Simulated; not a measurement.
# What other settings do to the phonons of Cu2Te (model cell, started as cuprite)

Which inputs matter for the phonons of Cu2Te (model cell, started as cuprite), and which break the run?

Main program and level: unnamed code; DFT PBEsol, scalar-relativistic, plane waves, PAW.

The structure was built from a prototype and need not be the compound's stable phase.

In doubt: the program warns that the response may not be converged on this k-mesh, which bears on the force constants and all frequencies.

## 1. Set-up

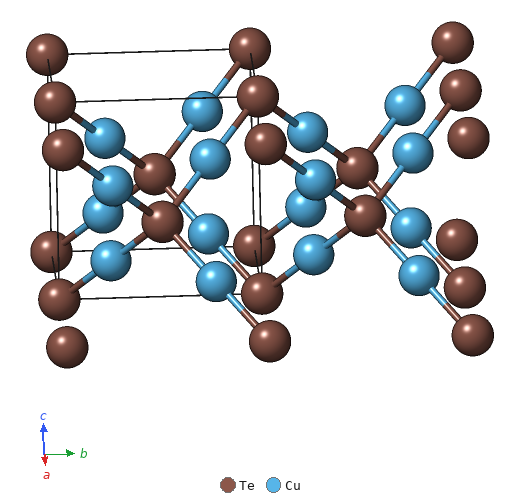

The starting structure, seen slightly off an axis (tellurium brown, copper blue). 2×2×1 cells are drawn. Bonds to atoms that aren't drawn are left out. Some periodic images of atoms are drawn too.

## 2. Zone-centre response

The cell comes from relaxations at this level that are not shown. The zone centre comes first: it holds the modes that light can see, as far as symmetry allows. The response to a homogeneous field gives the Born charges and the dielectric tensor, and its change with displacement the Raman tensors.

The input, input.yaml:

```yaml
crystal:
  lattice:
    - [5.5475960802, 0.0, 0.0]
    - [0.0, 5.5475960802, 0.0]
    - [0.0, 0.0, 5.5475960802]
  atoms:
    - { symbol: Te, position: [0.0, 0.0, 0.0] }
    - { symbol: Te, position: [0.5, 0.5, 0.5] }
    - { symbol: Cu, position: [0.25, 0.25, 0.25] }
    - { symbol: Cu, position: [0.75, 0.75, 0.25] }
    - { symbol: Cu, position: [0.75, 0.25, 0.75] }
    - { symbol: Cu, position: [0.25, 0.75, 0.75] }
kpoints:
  mp_grid: { grid: [4, 4, 4] }
hamiltonian:
  xc: pbesol
scf:
  occupations: { method: fixed }
output:
  eigenvalues: true
phonons:
  method: dfpt
  dielectric: true
  rigid_motions: translations
  raman: true
```

Command:

```console
$ dft run input.yaml --threads 8 --pin off --max-ram 14336MiB --backend cpu --events-out ev --progress --plain --runs-dir out
```

Numbers of over 12 decimals in the logs are rounded to 6 here.

What it wrote:

```text
Engine: dft, aarch64-unknown-linux-gnu
Pseudopotentials: kind: paw
Pseudopotential: Te, paw, valence charge 16, recommended cutoff 420 eV (normal), Te.paw
Pseudopotential: Cu, paw, valence charge 19, recommended cutoff 420 eV (normal), Cu.paw
Functional definition: PBEsol
  exchange = pbesol_x
  correlation = pbesol_c
Crystal: 6 atoms, lattice volume = 170.732 Å³
Basis set: ecut = 420 eV, 3287 PW (Γ), exchange–correlation on 80×80×80 points (8 copies of the dense FFT grid, shifted against one another)
Bands: 65, of which v1, the nominal top of the filled ones, is band 54 counted from 1 (53 counted from 0)
Symmetry: 48 space group operations
k-points: 24 of 64 (irreducible under 2 space group operations, time reversal used)
Non-local potential: Te, projectors of the file, l = 0: 2, l = 1: 2, l = 2: 2, l = 3: 2
Non-local potential: Cu, projectors of the file, l = 0: 3, l = 1: 2, l = 2: 3, l = 3: 1
PAW form: soft (Blöchl's): semilocal exchange-correlation on the pseudo side does not see the compensation charge
PAW frozen core: Te, regenerated for the run's functional, and the local potential with it (the file was generated under x = pbe(κ = 0.804, μ = 0.219515), c = pbe(β = 0.066725))
PAW frozen core: Cu, regenerated for the run's functional, and the local potential with it (the file was generated under x = pbe(κ = 0.804, μ = 0.219515), c = pbe(β = 0.066725))
PAW one-centre angular grid: Te, 590 points (default); XC on 64 Gauss nodes
PAW one-centre angular grid: Cu, 590 points (default); XC on 64 Gauss nodes
Initial density: superposition of atomic densities (neutral atoms: chi_scale 0, normalization atom), corrected by the library's trained network
Initial wavefunctions: pseudopotential atomic-orbital guess
Functional: x = pbesol(κ = 0.804, μ = 0.123457), c = pbesol(β = 0.046)
SCF iter   1: F=—  HF=-40155.487106 eV  |F-HF|=—  |Δ(HF+E_count)|=         —  Δρ=6.68e-3  dr2=5.37e-2  ethr=1.77e-3  ⟨swp⟩=5.0  Hψ=5233  notcnv=0  defer=202
preconditioner: auto → Resta (q_TF=auto, 2.528 Å⁻¹)  ε∞=9.3  [insulator: Δε(μ)=1.922 eV  Ē_g=7.382 eV  n_scr=32 (ndim 8)  ℏωp=21.3 eV  f_vac=0.254  ε∞_Penn≈9.3]
SCF iter   2: F=—  HF=-40155.483953 eV  |F-HF|=—  |Δ(HF+E_count)|=   3.15e-3  Δρ=5.31e-3  dr2=3.40e-2  ethr=4.97e-5  ⟨swp⟩=2.0  Hψ=3055  notcnv=0  defer=209
SCF iter   3: F=—  HF=-40155.475865 eV  |F-HF|=—  |Δ(HF+E_count)|=   8.09e-3  Δρ=1.55e-3  dr2=6.52e-3  ethr=3.15e-5  ⟨swp⟩=2.0  Hψ=2126  notcnv=0  defer=210
SCF iter   4: F=—  HF=-40155.475161 eV  |F-HF|=—  |Δ(HF+E_count)|=   7.05e-4  Δρ=4.04e-4  dr2=6.65e-4  ethr=6.04e-6  ⟨swp⟩=2.2  Hψ=2192  notcnv=0  defer=210
SCF iter   5: F=—  HF=-40155.475305 eV  |F-HF|=—  |Δ(HF+E_count)|=   1.44e-4  Δρ=1.47e-4  dr2=6.27e-5  ethr=6.15e-7  ⟨swp⟩=2.0  Hψ=2185  notcnv=0  defer=210
SCF iter   6: F=—  HF=-40155.475347 eV  |F-HF|=—  |Δ(HF+E_count)|=   4.21e-5  Δρ=6.44e-5  dr2=4.51e-6  ethr=5.80e-8  ⟨swp⟩=2.0  Hψ=2132  notcnv=0  defer=104
SCF iter   7: F=—  HF=-40155.475346 eV  |F-HF|=—  |Δ(HF+E_count)|=   6.84e-7  Δρ=1.26e-5  dr2=2.23e-7  ethr=4.18e-9  ⟨swp⟩=2.0  Hψ=2372  notcnv=0  defer=100
SCF iter   8: F=—  HF=-40155.475346 eV  |F-HF|=—  |Δ(HF+E_count)|=   1.55e-7  Δρ=2.06e-6  dr2=7.49e-9  ethr=2.06e-10  ⟨swp⟩=2.0  Hψ=2084  notcnv=0  defer=100
SCF iter   9: F=—  HF=-40155.475346 eV  |F-HF|=—  |Δ(HF+E_count)|=   8.20e-9  Δρ=1.56e-6  dr2=3.37e-9  ethr=6.94e-12  ⟨swp⟩=2.8  Hψ=2748  notcnv=0  defer=100
SCF iter  10: F=—  HF=-40155.475346 eV  |F-HF|=—  |Δ(HF+E_count)|=   1.12e-9  Δρ=2.53e-7  dr2=1.33e-10  ethr=3.12e-12  ⟨swp⟩=2.0  Hψ=2072  notcnv=0  defer=100
SCF iter  11: F=-40155.475346 eV  HF=-40155.475346 eV  |F-HF|=0.00e0  |Δ(HF+E_count)|=  1.46e-10  Δρ=1.43e-7  dr2=3.03e-11  ethr=1.00e-12  ⟨swp⟩=14.6  Hψ=9785  notcnv=0
SCF 1 converged in 11 iterations: F = -40155.475346 eV  dr2 = 3.03e-11
  greatest PAW one-centre occupation: 1.000 electrons in one spin orbital (limit 2), on the Cu atom at site 2 (counted from 0), in its partial waves of l = 0
DFPT response loops at Γ: preconditioner auto → none (the input reference at scf.mixing.eps_inf says where Resta's filter doesn't serve); β = 0.50; Broyden in place of MSR1
── the response to a field inside a basis, on 6×6×6 k-points: an SCF that follows is theirs, and a resumed run solves both again ──
Bands: 55, of which v1, the nominal top of the filled ones, is band 54 counted from 1 (53 counted from 0)
k-points: 10
Initial density: handed on by an earlier stage of this run
Initial wavefunctions: pseudopotential atomic-orbital guess (no wavefunctions were taken with the density)
Eigensolver: Dense (10 Hₖ)
SCF iter   1: F=—  HF=-40155.241727 eV  |F-HF|=—  |Δ(HF+E_count)|=         —  Δρ=2.54e-4  dr2=4.20e-5  ethr=1.00e-1
preconditioner: auto → Resta (q_TF=auto, 2.528 Å⁻¹)  ε∞=20.0  [insulator: Δε(μ)=2.094 eV  Ē_g=4.873 eV  n_scr=32 (ndim 8)  ℏωp=21.3 eV  f_vac=0.248  ε∞_Penn≈20.0]
SCF iter   2: F=—  HF=-40155.241730 eV  |F-HF|=—  |Δ(HF+E_count)|=   3.55e-6  Δρ=3.61e-4  dr2=1.55e-4  ethr=3.89e-8
SCF iter   3: F=—  HF=-40155.241715 eV  |F-HF|=—  |Δ(HF+E_count)|=   1.51e-5  Δρ=9.71e-5  dr2=1.16e-5  ethr=3.89e-8
SCF iter   4: F=—  HF=-40155.241713 eV  |F-HF|=—  |Δ(HF+E_count)|=   1.71e-6  Δρ=4.09e-5  dr2=4.82e-6  ethr=1.07e-8
SCF iter   5: F=—  HF=-40155.241714 eV  |F-HF|=—  |Δ(HF+E_count)|=   5.21e-7  Δρ=2.60e-5  dr2=1.15e-6  ethr=4.46e-9
SCF iter   6: F=—  HF=-40155.241714 eV  |F-HF|=—  |Δ(HF+E_count)|=   3.53e-7  Δρ=6.58e-6  dr2=8.78e-8  ethr=1.07e-9
SCF iter   7: F=—  HF=-40155.241714 eV  |F-HF|=—  |Δ(HF+E_count)|=   2.70e-8  Δρ=2.05e-6  dr2=6.23e-9  ethr=8.13e-11
SCF iter   8: F=-40155.241714 eV  HF=-40155.241714 eV  |F-HF|=6.55e-11  |Δ(HF+E_count)|=   2.11e-9  Δρ=2.34e-7  dr2=9.80e-11  ethr=5.77e-12
SCF 1 converged in 8 iterations: F = -40155.241714 eV  dr2 = 9.80e-11
  greatest PAW one-centre occupation: 1.000 electrons in one spin orbital (limit 2), on the Cu atom at site 4 (counted from 0), in its partial waves of l = 0
DFPT response loops at Γ: mixed as the last ones told, above
DFPT response loops at Γ: mixed as the last ones told, above
WARN: field response: ε∞ stands inside a basis, on 6×6×6 points; the force constants stand on the 4×4×4 k-mesh, whose period is 10.59 times the interband length at k = (0.0000, 0.0000, 0.0000), direct gap 2.034 eV, under 14: take them and everything formed from them as unconverged, and compare with a denser kpoints.mp_grid
SCF converged after 11 iterations
Free energy (F): -40155.475346 eV
Harris-Foulkes:  -40155.475346 eV  (|F-HF|=0.00e0)
Internal energy: -40155.475346 eV  (E = F + TS)
E sigma→0 (E₀):  -40155.475346 eV
Fermi energy:    5.475143 eV
--- Per-component energies (eV) ---
  E_band       = -2751.792845
  E_kinetic    = 1565.413654
  E_local      = -26241.323296  (includes V_loc(G=0)·N_el)
  E_nonlocal   = 992.883715
  E_hartree    = 12109.048513
  E_xc         = -593.012015
  E_vxc        = -656.846604  (∫ρ·V_xc dr)
  E_paw        = -15713.933470  (= ΣΔE_a)
  E_vpaw       = -2630.018601  (= ΣTr[D̂ρ^β])
  E_aug_tail   = 0.000703  (compensation charges beyond the density's cutoff)
  E_ewald      = -12276.127590
  E_core_change = 1.574439  (= ΣΔE_core)
  E_smearing   = -0.000000  (= −TS)
  E_closure    = 0.000000  (closes the sum)
  Σ components = -40155.475346   (vs F -40155.475346, Δ=0.00e0)
--- Band table (eV; the first three rows and the last of 24) ---
  k-point 0: bands = [... 50 lower, 4.7953, 5.4333, 5.4333, 5.4333, 7.4677, 7.4677, 7.5552, 11.3439, ... 7 higher]
  k-point 1: bands = [... 50 lower, 4.9229, 4.9254, 5.4112, 5.4112, 7.8607, 8.4546, 8.6540, 10.4443, ... 7 higher]
  k-point 2: bands = [... 50 lower, 5.3011, 5.3011, 5.3098, 5.3098, 8.9207, 8.9207, 9.9541, 9.9541, ... 7 higher]
  k-point 23: bands = [... 50 lower, 4.8197, 5.1139, 5.1139, 5.1139, 9.5603, 9.5603, 9.5603, 11.0510, ... 7 higher]
--- Phonons (Γ-DFPT): 2 representative perturbations + reference, on 24 of 64 k-points (Σ response iterations 8) ---
  k mesh reduced under 2 symmetry operations, with k and −k counted as one. Each operation leaves every solved perturbation unchanged. A smaller set is not considered because the run solves the response to a homogeneous field
  ASR residual: 7.927e-5 → 0.000e0 eV/Å²; symmetrization residual: 1.515e-5 eV/Å²
  ASR residual per site (eV/Å²): 5.46e-5 5.46e-5 7.93e-5 7.93e-5 7.93e-5 7.93e-5
  Γ frequencies (cm⁻¹): -35.22 -35.22 -35.22 0.00 0.00 0.00 57.16 57.16 65.03 65.03 65.03 158.78 158.78 158.78 258.54 292.74 292.74 292.74
  ε∞ (high-frequency dielectric tensor):
        6.788580    -0.000000     0.000000
       -0.000000     6.788580     0.000000
        0.000000     0.000000     6.788580
  softest optical mode at Γ: -35.22 cm⁻¹; the repairs (sum rule, projections) moved no ω² at Γ by more than (1.29 cm⁻¹)²
  Born effective charges Z* (e; rows j = field, columns β = displacement):
    site 0:
        -0.41659   -0.00000   -0.00000
        -0.00000   -0.41659   -0.00000
         0.00000    0.00000   -0.41659
    site 1:
        -0.41659   -0.00000   -0.00000
        -0.00000   -0.41659   -0.00000
         0.00000    0.00000   -0.41659
    site 2:
         0.20829    0.22631    0.22631
         0.22631    0.20829    0.22631
         0.22631    0.22631    0.20829
    site 3:
         0.20829    0.22631   -0.22631
         0.22631    0.20829   -0.22631
        -0.22631   -0.22631    0.20829
    site 4:
         0.20829   -0.22631    0.22631
        -0.22631    0.20829   -0.22631
         0.22631   -0.22631    0.20829
    site 5:
         0.20829   -0.22631   -0.22631
        -0.22631    0.20829    0.22631
        -0.22631    0.22631    0.20829
  Z* charge neutrality: 1.770e-3 e pre-enforcement
  solved inside a basis spanned on kpoints, on 6×6×6 k-points transformed towards the longest dipole: ε∞ is read to err by 2.1e-2, Z* by 2.1e-2 e (field_mesh: kpoints solves on kpoints); Z* is corrected for what the basis lacks
  Raman tensors (in the event stream and the table raman_tensors.tsv): an entry may err by 2.6e0 Å², one of the second-order susceptibility by 3.5e-18 pm/V (basis, points and sum rule); their sum over the sites missed zero by 4.441e-16 Å² ahead of its enforcement
  optical modes at Γ without the LO–TO term, one row a degenerate level:
      ω (cm⁻¹)  modes    IR ((D/Å)²/amu)  static Raman (Å⁴/amu)  depolarisation
        -35.22      3             0.0000                 0.0000               —
         57.16      2             0.0000                 0.0000               —
         65.03      3             0.0029                 0.0000               —
        158.78      3             0.0000                13.4584           0.750
        258.54      1             0.0000                 0.0000               —
        292.74      3             0.8206                 0.0000               —
  optical modes at Γ + LO–TO along q̂ = [1.0000, 0.0000, 0.0000]:
      ω (cm⁻¹)  modes    IR ((D/Å)²/amu)  static Raman (Å⁴/amu)  depolarisation
        -35.22      3             0.0000                 0.0000               —
         57.16      2             0.0000                 0.0000               —
         65.03      2             0.0019                 0.0000               —
         65.04      1             0.0010                 0.0000               —
        158.78      3             0.0000                13.4584           0.750
        258.54      1             0.0000                 0.0000               —
        292.74      2             0.5471                 0.0000               —
        293.59      1             0.2736                 0.0000               —
  optical modes at Γ + LO–TO along q̂ = [0.0000, 1.0000, 0.0000]:
      ω (cm⁻¹)  modes    IR ((D/Å)²/amu)  static Raman (Å⁴/amu)  depolarisation
        -35.22      3             0.0000                 0.0000               —
         57.16      2             0.0000                 0.0000               —
         65.03      2             0.0019                 0.0000               —
         65.04      1             0.0010                 0.0000               —
        158.78      3             0.0000                13.4584           0.750
        258.54      1             0.0000                 0.0000               —
        292.74      2             0.5471                 0.0000               —
        293.59      1             0.2736                 0.0000               —
  optical modes at Γ + LO–TO along q̂ = [0.0000, 0.0000, 1.0000]:
      ω (cm⁻¹)  modes    IR ((D/Å)²/amu)  static Raman (Å⁴/amu)  depolarisation
        -35.22      3             0.0000                 0.0000               —
         57.16      2             0.0000                 0.0000               —
         65.03      2             0.0019                 0.0000               —
         65.04      1             0.0010                 0.0000               —
        158.78      3             0.0000                13.4584           0.750
        258.54      1             0.0000                 0.0000               —
        292.74      2             0.5471                 0.0000               —
        293.59      1             0.2736                 0.0000               —
```

The job ended after 2.2 min (8 threads of Arm Neoverse V2, shared host; peak memory 2.1 GiB).

The column dr2 measures how far the density is from self-consistency, as an energy; F and HF (Harris–Foulkes) agree once it is small.

Numbers from this step:

| Quantity | Value |
| --- | --- |
| gap on the k-mesh | 1.993 eV |
| volume per atom | 28.46 Å³ |
| sum-rule residual before enforcement | 7.93e-5 eV/Å² |
| miss of the charge sum rule | 0.001770 e |
| estimated error of the dielectric tensor | 0.02138 |
| estimated error of the Born charges | 0.02063 e |
| point group | m-3m |
| highest optical mode at the zone centre (no LO-TO term) | 292.7 cm⁻¹ |
| lowest optical zone-centre mode | -35.22 cm⁻¹ |
| mean high-frequency dielectric constant | 6.789 |
| largest Born charge (third of the trace) | -0.4166 e |
| top of the zone-centre spectrum with the field | 293.6 cm⁻¹ |

Without the LO-TO term. Patterns of degenerate modes are one choice out of their space. Modes at Γ, with each element's share of the kinetic energy (negative means imaginary):

| mode | frequency (cm⁻¹) | symmetry | Te % | Cu % |
| --- | --- | --- | --- | --- |
| 1 | -35.2 | T2u | 0 | 100 |
| 2 | -35.2 | T2u | 0 | 100 |
| 3 | -35.2 | T2u | 0 | 100 |
| 4 | 0.0 | acoustic | 50 | 50 |
| 5 | 0.0 | acoustic | 50 | 50 |
| 6 | 0.0 | acoustic | 50 | 50 |
| 7 | 57.2 | Eu | 0 | 100 |
| 8 | 57.2 | Eu | 0 | 100 |
| 9 | 65.0 | T1u | 24 | 76 |
| 10 | 65.0 | T1u | 24 | 76 |
| 11 | 65.0 | T1u | 24 | 76 |
| 12 | 158.8 | T2g | 100 | 0 |
| 13 | 158.8 | T2g | 100 | 0 |
| 14 | 158.8 | T2g | 100 | 0 |
| 15 | 258.5 | A2u | 0 | 100 |
| 16 | 292.7 | T1u | 26 | 74 |
| 17 | 292.7 | T1u | 26 | 74 |
| 18 | 292.7 | T1u | 26 | 74 |

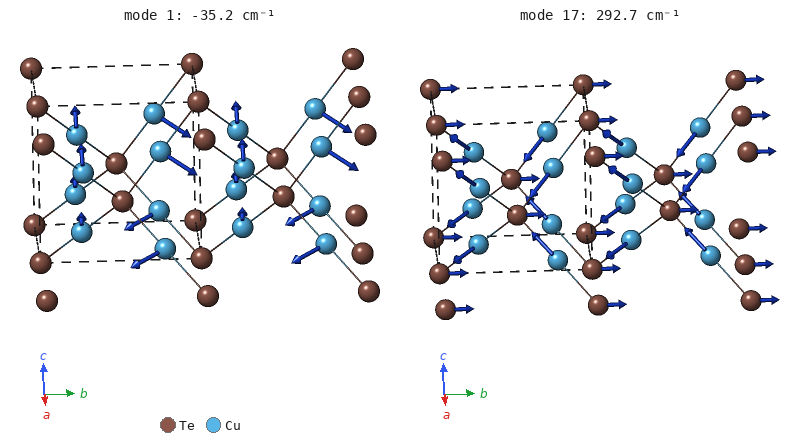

Displacement patterns of modes 1 and 17 at Γ; arrows are exaggerated. Bonds to atoms that aren't drawn are left out. 2×2×1 cells are drawn. Some periodic images of atoms are drawn too.

Before it was imposed, the acoustic sum rule was missed by 7.9e-5 eV/Å² and the charge sum rule by 0.0018 e. Small misses are needed for a sound result but don't prove that mesh and cutoff are converged. The lowest optical mode is imaginary, 35.2i cm⁻¹, so the energy falls along it.

The log warns of the k mesh: “the force constants stand on the 4×4×4 k-mesh, whose period is 10.59 times the interband length at k = (0.0000, 0.0000, 0.0000), direct gap 2.034 eV, under 14: take them and everything formed from them as unconverged”.

(Continued in part 2 of 3.)

[Logs are printed without paths, hosts, clocks, repeated set-up lines and the standing remarks that a program may print on its own settings, such as how far it seeks lower states.]

[Hosts, paths, dates, database ids (printed as entryN), source tags and the programs' standing remarks are cut or masked in the printed files.]
